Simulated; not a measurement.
# Rubidium, beta-Sn type under revPBE: structure, energy and stiffness, part 2 of 2

What does revPBE give for rubidium in the beta-Sn type structure? We relax it, solve it on a dense k-mesh, then scale the cell to 7 volumes from 88 to 112 % of the relaxed one and try a fit of the equation of state. Spin polarisation is left out. The k-meshes are 8×8×5 for the relaxation; 12×12×6 for the dense run; 8×8×4 for the volumes.

DFT, revPBE, plane waves (420 eV) with PAW, scalar-relativistic.

## (4) Equation of state: 88 %

input.yaml reads:

```yaml
crystal:
  lattice:
    - [-3.099973277, 3.1853488369, 2.4121460083]
    - [3.1853488369, -3.099973277, 2.4121460083]
    - [5.8106031682, 5.8106031682, -2.255780514]
  atoms:
    - { symbol: Rb, position: [0.0054290861, 0.9945709139, 0.0] }
    - { symbol: Rb, position: [0.7445709139, 0.2554290861, 0.5] }
hamiltonian:
  xc: revpbe
  pseudopotentials:
    kind: paw
    paw:
      Rb: "pseudopotentials/Rb.paw"
basis:
  ecutwfc: 420
  fft_grid_basis: typed
kpoints:
  mp_grid: { grid: [8, 8, 4], shift: [0, 0, 0] }
magnetization:
  spin_polarized: false
scf:
  occupations: { method: fermi_dirac, width: 0.1 }
  lower_state_search: "off"
output:
  stress: true
```

Log, shortened:

```text
Warning: RAYON_NUM_THREADS=2 ignored (pool sized by the plan → 2); use --threads N
[...]
Pseudopotentials: kind: paw
Pseudopotential: Rb, paw, valence charge 9, recommended cutoff 420 eV (normal), <dir>
Functional definition: revPBE
[...]
Crystal: 2 atoms, lattice volume = 177.401 Å³
Basis set: ecut = 420 eV, 3467 PW (Γ)
Bands: 13, of which v1, the nominal top of the filled ones, is band 9 counted from 1 (8 counted from 0)
Symmetry: 4 space group operations
Space group: C2/c (ITA 15), of the structure as read, at distance tolerance 5.6e-5 Å
k-points: 78 of 256
[...]
SCF iter   1: F=—  HF=-6544.384459 eV  |F-HF|=—  |Δ(HF+E_count)|=         —  Δρ=8.22e-4  dr2=7.35e-4  ethr=1.77e-3  ⟨swp⟩=7.4  Hψ=6781  notcnv=0
[...]
SCF iter   6: F=-6544.386196 eV  HF=-6544.386196 eV  |F-HF|=3.85e-8  |Δ(HF+E_count)|=   4.61e-7  Δρ=6.43e-6  dr2=8.58e-8  ethr=5.56e-10  ⟨swp⟩=3.3  Hψ=4568  notcnv=0
[...]
SCF converged after 6 iterations
Free energy (F): -6544.386196 eV
[...]
E sigma→0 (E₀):  -6544.355716 eV
Entropy (-TS):   -0.060960 eV (-30.480 meV/atom)
Fermi energy:    2.159763 eV
[...]
--- Stress (GPa, compression-positive) ---
        0.352019      -0.030202       0.014540
       -0.030202       0.352019       0.014540
        0.014540       0.014540       0.351557
  P = ⅓ Tr σ = 0.3519 GPa (3.519 kbar)
```

It took 4.2 s on 2 threads of an Arm CPU, shared host; peak memory 0.45 GiB.

## (5) Equation of state: 92 %

input.yaml, as its differences from that of step 4:

```diff
@@ -2,5 +2,5 @@
   lattice:
-    - [-3.099973277, 3.1853488369, 2.4121460083]
-    - [3.1853488369, -3.099973277, 2.4121460083]
-    - [5.8106031682, 5.8106031682, -2.255780514]
+    - [-3.1462483572, 3.2328983671, 2.4481534961]
+    - [3.2328983671, -3.1462483572, 2.4481534961]
+    - [5.8973413764, 5.8973413764, -2.2894538443]
   atoms:
@@ -26 +26,5 @@
   stress: true
+  write_density: true
+  write_potential: true
+  elf: true
+  volumetric_format: npy
```

Log, shortened:

```text
Warning: RAYON_NUM_THREADS=2 ignored (pool sized by the plan → 2); use --threads N
[...]
[... 3 set-up lines as earlier in the session ...]
[...]
Crystal: 2 atoms, lattice volume = 185.465 Å³
Basis set: ecut = 420 eV, 3635 PW (Γ)
Bands: 13, of which v1, the nominal top of the filled ones, is band 9 counted from 1 (8 counted from 0)
[... 1 set-up line as earlier in the session ...]
Space group: C2/c (ITA 15), of the structure as read, at distance tolerance 5.7e-5 Å
k-points: 78 of 256
[...]
SCF iter   1: F=—  HF=-6544.398119 eV  |F-HF|=—  |Δ(HF+E_count)|=         —  Δρ=7.95e-4  dr2=7.56e-4  ethr=1.77e-3  ⟨swp⟩=7.4  Hψ=6756  notcnv=0
[...]
SCF iter   7: F=-6544.400109 eV  HF=-6544.400109 eV  |F-HF|=1.15e-8  |Δ(HF+E_count)|=   5.30e-8  Δρ=1.46e-6  dr2=7.41e-9  ethr=5.56e-10  ⟨swp⟩=10.0  Hψ=8042  notcnv=0
[...]
SCF converged after 7 iterations
Free energy (F): -6544.400109 eV
[...]
E sigma→0 (E₀):  -6544.369291 eV
Entropy (-TS):   -0.061636 eV (-30.818 meV/atom)
Fermi energy:    1.971327 eV
[...]
--- Stress (GPa, compression-positive) ---
        0.205134      -0.026061       0.013644
       -0.026061       0.205134       0.013644
        0.013644       0.013644       0.207052
  P = ⅓ Tr σ = 0.2058 GPa (2.058 kbar)
--- Band table (eV; the first three rows and the last of 78) ---
  k-point 0: bands = ["-26.9950", "-26.9913", "-11.1383", "-11.0642", "-11.0475", "-11.0473", "-11.0467", "-11.0461", "0.0406", "2.1034", "2.5409", "5.2003", "5.3250"]
[...]
```

Run time: 6.4 s. Hardware: 2 threads of an Arm CPU, shared host; peak memory 0.47 GiB.

Axes a, b and c in the maps are those of this run's conventional cell (a, b, c = 4.898, 9.021, 8.649 Å).

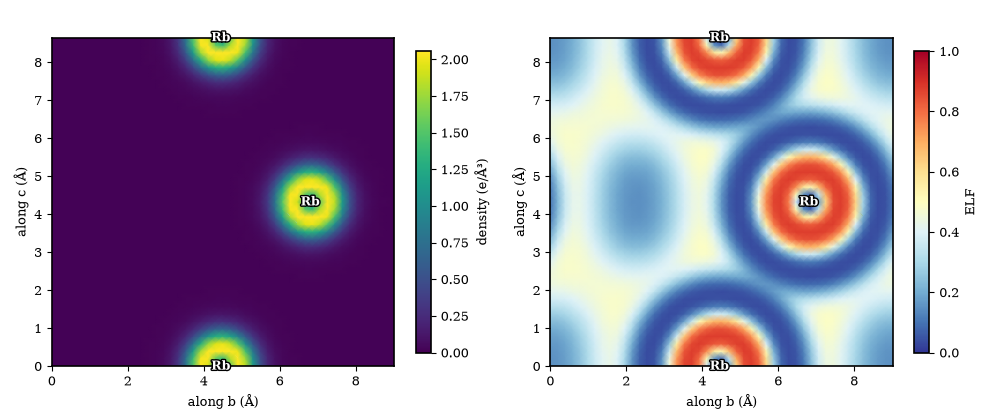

Density (left) and ELF (right) in a lattice plane of the grid's cell (edges 9.02 and 8.65 Å, at 0.500 of the third edge), which holds Rb. Only atoms in the plane are labelled. Both are smooth fields of the valence electrons: close to the nuclei they are not physical.

## (6) Equation of state: 96 %

input.yaml, as its differences from that of step 5:

```diff
@@ -2,5 +2,5 @@
   lattice:
-    - [-3.1462483572, 3.2328983671, 2.4481534961]
-    - [3.2328983671, -3.1462483572, 2.4481534961]
-    - [5.8973413764, 5.8973413764, -2.2894538443]
+    - [-3.1912008357, 3.2790888701, 2.4831318433]
+    - [3.2790888701, -3.1912008357, 2.4831318433]
+    - [5.9816004942, 5.9816004942, -2.3221647472]
   atoms:
@@ -26,5 +26 @@
   stress: true
-  write_density: true
-  write_potential: true
-  elf: true
-  volumetric_format: npy
```

Log, shortened:

```text
Warning: RAYON_NUM_THREADS=2 ignored (pool sized by the plan → 2); use --threads N
[...]
[... 3 set-up lines as earlier in the session ...]
[...]
Crystal: 2 atoms, lattice volume = 193.528 Å³
Basis set: ecut = 420 eV, 3795 PW (Γ)
Bands: 13, of which v1, the nominal top of the filled ones, is band 9 counted from 1 (8 counted from 0)
[... 1 set-up line as earlier in the session ...]
Space group: C2/c (ITA 15), of the structure as read, at distance tolerance 5.8e-5 Å
k-points: 78 of 256
[...]
SCF iter   1: F=—  HF=-6544.405064 eV  |F-HF|=—  |Δ(HF+E_count)|=         —  Δρ=7.77e-4  dr2=8.61e-4  ethr=1.77e-3  ⟨swp⟩=7.3  Hψ=6673  notcnv=0
[...]
SCF iter   7: F=-6544.407344 eV  HF=-6544.407344 eV  |F-HF|=1.26e-8  |Δ(HF+E_count)|=   1.33e-7  Δρ=2.17e-6  dr2=1.02e-8  ethr=5.56e-10  ⟨swp⟩=4.3  Hψ=3588  notcnv=0
[...]
SCF converged after 7 iterations
Free energy (F): -6544.407344 eV
[...]
E sigma→0 (E₀):  -6544.376138 eV
Entropy (-TS):   -0.062413 eV (-31.207 meV/atom)
Fermi energy:    1.799254 eV
[...]
--- Stress (GPa, compression-positive) ---
        0.084292      -0.022361       0.012794
       -0.022361       0.084292       0.012794
        0.012794       0.012794       0.088295
  P = ⅓ Tr σ = 0.0856 GPa (0.856 kbar)
```

Run time: 4.4 s. Hardware: 2 threads of an Arm CPU, shared host; peak memory 0.47 GiB.

## (7) Equation of state: 100 %

input.yaml, as its differences from that of step 6:

```diff
@@ -2,5 +2,5 @@
   lattice:
-    - [-3.1912008357, 3.2790888701, 2.4831318433]
-    - [3.2790888701, -3.1912008357, 2.4831318433]
-    - [5.9816004942, 5.9816004942, -2.3221647472]
+    - [-3.2349213485, 3.3240134782, 2.5171515754]
+    - [3.3240134782, -3.2349213485, 2.5171515754]
+    - [6.0635504104, 6.0635504104, -2.3539791766]
   atoms:
```

Log, shortened:

```text
Warning: RAYON_NUM_THREADS=2 ignored (pool sized by the plan → 2); use --threads N
[...]
[... 3 set-up lines as earlier in the session ...]
[...]
Crystal: 2 atoms, lattice volume = 201.592 Å³
Basis set: ecut = 420 eV, 3947 PW (Γ)
Bands: 13, of which v1, the nominal top of the filled ones, is band 9 counted from 1 (8 counted from 0)
[... 2 set-up lines as earlier in the session ...]
k-points: 78 of 256
[...]
SCF iter   1: F=—  HF=-6544.406583 eV  |F-HF|=—  |Δ(HF+E_count)|=         —  Δρ=7.74e-4  dr2=1.06e-3  ethr=1.77e-3  ⟨swp⟩=7.4  Hψ=6675  notcnv=0
[...]
SCF iter   7: F=-6544.409082 eV  HF=-6544.409082 eV  |F-HF|=1.29e-8  |Δ(HF+E_count)|=   2.08e-7  Δρ=3.55e-6  dr2=2.23e-8  ethr=5.56e-10  ⟨swp⟩=4.6  Hψ=3584  notcnv=0
[...]
SCF converged after 7 iterations
Free energy (F): -6544.409082 eV
[...]
E sigma→0 (E₀):  -6544.377447 eV
Entropy (-TS):   -0.063270 eV (-31.635 meV/atom)
Fermi energy:    1.641544 eV
[...]
--- Stress (GPa, compression-positive) ---
       -0.015378      -0.019076       0.011990
       -0.019076      -0.015378       0.011990
        0.011990       0.011990      -0.009565
  P = ⅓ Tr σ = -0.0134 GPa (-0.134 kbar)
```

It took 4.5 s on 2 threads of an Arm CPU, shared host; peak memory 0.47 GiB.

## (8) Equation of state: 104 %

input.yaml, as its differences from that of step 7:

```diff
@@ -2,5 +2,5 @@
   lattice:
-    - [-3.2349213485, 3.3240134782, 2.5171515754]
-    - [3.3240134782, -3.2349213485, 2.5171515754]
-    - [6.0635504104, 6.0635504104, -2.3539791766]
+    - [-3.2774909848, 3.3677555139, 2.5502757894]
+    - [3.3677555139, -3.2774909848, 2.5502757894]
+    - [6.1433431189, 6.1433431189, -2.3849561392]
   atoms:
```

Log, shortened:

```text
Warning: RAYON_NUM_THREADS=2 ignored (pool sized by the plan → 2); use --threads N
[...]
[... 3 set-up lines as earlier in the session ...]
[...]
Crystal: 2 atoms, lattice volume = 209.656 Å³
Basis set: ecut = 420 eV, 4081 PW (Γ)
Bands: 13, of which v1, the nominal top of the filled ones, is band 9 counted from 1 (8 counted from 0)
[... 2 set-up lines as earlier in the session ...]
k-points: 78 of 256
[...]
SCF iter   1: F=—  HF=-6544.403673 eV  |F-HF|=—  |Δ(HF+E_count)|=         —  Δρ=7.79e-4  dr2=1.30e-3  ethr=1.77e-3  ⟨swp⟩=7.4  Hψ=6657  notcnv=0
[...]
SCF iter   7: F=-6544.406281 eV  HF=-6544.406281 eV  |F-HF|=1.82e-8  |Δ(HF+E_count)|=   2.60e-7  Δρ=3.04e-6  dr2=2.60e-8  ethr=5.56e-10  ⟨swp⟩=4.7  Hψ=3600  notcnv=0
[...]
SCF converged after 7 iterations
Free energy (F): -6544.406281 eV
[...]
E sigma→0 (E₀):  -6544.374187 eV
Entropy (-TS):   -0.064188 eV (-32.094 meV/atom)
Fermi energy:    1.496512 eV
[...]
--- Stress (GPa, compression-positive) ---
       -0.097718      -0.016159       0.011236
       -0.016159      -0.097718       0.011236
        0.011236       0.011236      -0.090359
  P = ⅓ Tr σ = -0.0953 GPa (-0.953 kbar)
```

Run time: 4.6 s. Hardware: 2 threads of an Arm CPU, shared host; peak memory 0.49 GiB.

## (9) Equation of state: 108 %

input.yaml, as its differences from that of step 8:

```diff
@@ -2,5 +2,5 @@
   lattice:
-    - [-3.2774909848, 3.3677555139, 2.5502757894]
-    - [3.3677555139, -3.2774909848, 2.5502757894]
-    - [6.1433431189, 6.1433431189, -2.3849561392]
+    - [-3.3189826172, 3.4103898565, 2.5825611888]
+    - [3.4103898565, -3.3189826172, 2.5825611888]
+    - [6.221115212, 6.221115212, -2.4151486626]
   atoms:
```

Log, shortened:

```text
Warning: RAYON_NUM_THREADS=2 ignored (pool sized by the plan → 2); use --threads N
[...]
[... 3 set-up lines as earlier in the session ...]
[...]
Crystal: 2 atoms, lattice volume = 217.719 Å³
Basis set: ecut = 420 eV, 4243 PW (Γ)
Bands: 13, of which v1, the nominal top of the filled ones, is band 9 counted from 1 (8 counted from 0)
[... 1 set-up line as earlier in the session ...]
Space group: C2/c (ITA 15), of the structure as read, at distance tolerance 6.0e-5 Å
k-points: 78 of 256
[...]
SCF iter   1: F=—  HF=-6544.396954 eV  |F-HF|=—  |Δ(HF+E_count)|=         —  Δρ=7.85e-4  dr2=1.53e-3  ethr=1.77e-3  ⟨swp⟩=7.3  Hψ=6678  notcnv=0
[...]
SCF iter   7: F=-6544.399730 eV  HF=-6544.399730 eV  |F-HF|=1.99e-8  |Δ(HF+E_count)|=   2.96e-7  Δρ=2.71e-6  dr2=3.01e-8  ethr=5.56e-10  ⟨swp⟩=4.7  Hψ=3644  notcnv=0
[...]
SCF converged after 7 iterations
Free energy (F): -6544.399730 eV
[...]
E sigma→0 (E₀):  -6544.367151 eV
Entropy (-TS):   -0.065156 eV (-32.578 meV/atom)
Fermi energy:    1.362705 eV
[...]
--- Stress (GPa, compression-positive) ---
       -0.165819      -0.013554       0.010526
       -0.013554      -0.165819       0.010526
        0.010526       0.010526      -0.157127
  P = ⅓ Tr σ = -0.1629 GPa (-1.629 kbar)
```

Wall time 4.6 s (2 threads of an Arm CPU, shared host); peak memory 0.5 GiB.

## (10) Equation of state: 112 %

input.yaml, as its differences from that of step 9:

```diff
@@ -2,5 +2,5 @@
   lattice:
-    - [-3.3189826172, 3.4103898565, 2.5825611888]
-    - [3.4103898565, -3.3189826172, 2.5825611888]
-    - [6.221115212, 6.221115212, -2.4151486626]
+    - [-3.3594620044, 3.451984076, 2.6140589417]
+    - [3.451984076, -3.3594620044, 2.6140589417]
+    - [6.2969899485, 6.2969899485, -2.4446045981]
   atoms:
```

Log, shortened:

```text
Warning: RAYON_NUM_THREADS=2 ignored (pool sized by the plan → 2); use --threads N
[...]
[... 3 set-up lines as earlier in the session ...]
[...]
Crystal: 2 atoms, lattice volume = 225.783 Å³
Basis set: ecut = 420 eV, 4425 PW (Γ)
Bands: 13, of which v1, the nominal top of the filled ones, is band 9 counted from 1 (8 counted from 0)
[... 1 set-up line as earlier in the session ...]
Space group: C2/c (ITA 15), of the structure as read, at distance tolerance 6.1e-5 Å
k-points: 78 of 256
[...]
SCF iter   1: F=—  HF=-6544.387072 eV  |F-HF|=—  |Δ(HF+E_count)|=         —  Δρ=7.94e-4  dr2=1.76e-3  ethr=1.77e-3  ⟨swp⟩=7.3  Hψ=6630  notcnv=0
[...]
SCF iter   7: F=-6544.390079 eV  HF=-6544.390079 eV  |F-HF|=1.80e-8  |Δ(HF+E_count)|=   3.19e-7  Δρ=2.56e-6  dr2=2.93e-8  ethr=5.56e-10  ⟨swp⟩=4.9  Hψ=3707  notcnv=0
[...]
SCF converged after 7 iterations
Free energy (F): -6544.390079 eV
[...]
E sigma→0 (E₀):  -6544.356997 eV
Entropy (-TS):   -0.066164 eV (-33.082 meV/atom)
Fermi energy:    1.238898 eV
[...]
--- Stress (GPa, compression-positive) ---
       -0.222126      -0.011247       0.009861
       -0.011247      -0.222126       0.009861
        0.009861       0.009861      -0.212283
  P = ⅓ Tr σ = -0.2188 GPa (-2.188 kbar)
```

It took 4.7 s on 2 threads of an Arm CPU, shared host; peak memory 0.51 GiB.

## (11) The equation of state

All volumes keep the relaxed shape and fractional coordinates.

| V (Å³/atom) | E − E₀ (meV/atom) | P from the stress (GPa) | P from the fit (GPa) |
| --- | --- | --- | --- |
| 88.700 | 10.9 | 0.35 | 0.35 |
| 92.732 | 4.1 | 0.21 | 0.20 |
| 96.764 | 0.7 | 0.09 | 0.08 |
| 100.796 | 0.1 | -0.01 | -0.02 |
| 104.828 | 1.7 | -0.10 | -0.10 |
| 108.860 | 5.2 | -0.16 | -0.17 |
| 112.891 | 10.3 | -0.22 | -0.23 |

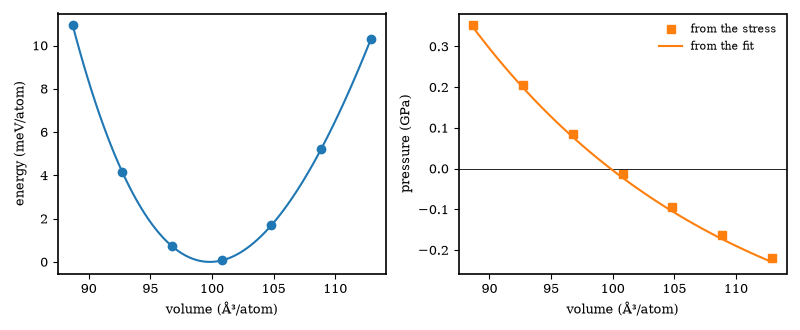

Energy and pressure against volume; the lines are the Birch-Murnaghan fit.

Fit (Birch-Murnaghan, third order): V₀ = 99.826 Å³/atom, B₀ = 2.3 GPa, B₀′ = 3.7, largest residual 0.01 meV/atom.

## (12) Results

This closing draws on all 2 parts.

| quantity | value |
| --- | --- |
| space group (spins left aside) | C2/c (No. 15) |
| conventional cell | a = 5.036 Å, b = 9.276 Å, c = 8.892 Å, β = 103.92° |
| volume | 100.796 Å³/atom |
| shortest distance | 5.036 Å |
| gap on the mesh | none (levels filled in part) |
| relative to bcc | +6 meV/atom |
| V₀, B₀, B₀′ | 99.826 Å³/atom, 2.3 GPa, 3.7 |

**Reading.** From the guessed start the volume grew by 10.2 % in 22 steps. The cell has left its prototype: it ends as C2/c. What follows belongs to that structure, not to the type named at the start. The mesh has less symmetry than the lattice, which may have let the distortion in. It lies 6 meV/atom above the element's reference form at the same level (bcc, from a run of its own). No gap shows: it is a metal or semimetal at this level. B₀ comes out at 2.3 GPa, a soft solid; letting shape and positions relax at each volume could only lower it.
